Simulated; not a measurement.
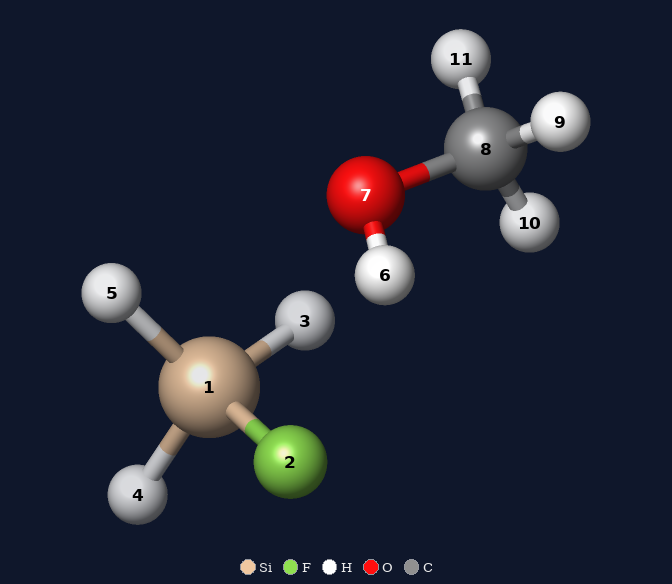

Atoms carry their numbers in the input. The computed structure is the end point of a PBE0-D4/def2-TZVP optimisation.

Estimate the angles F2–Si1–H3, F2–Si1–H4, F2–Si1–H5, H6–O7–C8, O7–C8–H9, O7–C8–H10, O7–C8–H11.

```json
{"angle": "F2–Si1–H3", "degrees": "109.4"}
{"angle": "F2–Si1–H4", "degrees": "105.7"}
{"angle": "F2–Si1–H5", "degrees": "109.7"}
{"angle": "H6–O7–C8", "degrees": "108.7"}
{"angle": "O7–C8–H9", "degrees": "112.0"}
{"angle": "O7–C8–H10", "degrees": "112.2"}
{"angle": "O7–C8–H11", "degrees": "107.2"}
```

Cost: the PBE0-D4/def2-TZVP run behind this (11 atoms in its input) took 55 s (wall time) on 4 threads (processor not recorded). The program was a development build.
